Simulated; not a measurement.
# States layer by layer in 1T-GeF₂ bilayer

The density of states of 1T-GeF₂ bilayer, projected onto the atoms of each layer (PBE-D3(BJ), 54 × 54 k-points in the plane). Symbols along the top name the layers, the dashed line is the valence edge. The brightest or darkest 1 % of values share one colour.

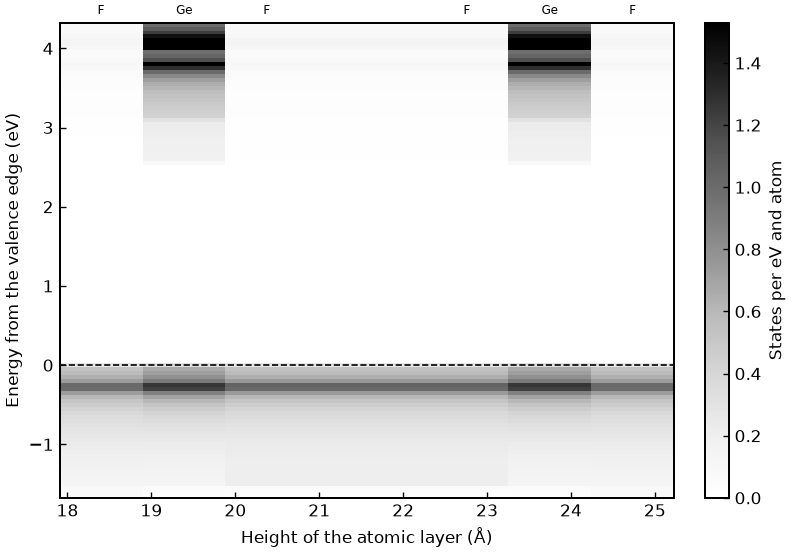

On this mesh of k-points the gap is 2.52 eV, and no layer has states in it. In the top 1 eV of the valence band the Ge layers at 19.4 and 23.7 Å have the most states per atom (0.59 per eV), in the lowest 1 eV of the conduction band the Ge layers at 19.4 and 23.7 Å (0.31). Whether such a sheet can be made isn't tested here.

Values given without a source come from calculations.

Cost of the run (SCF, bands and DOS, PBE-D3(BJ), GeF2, 6 atoms, k-mesh 54×54×1, cutoff 420 eV): 2.3 min of wall time on 4 threads of Intel Xeon Platinum 8488C (Sapphire Rapids), shared host.
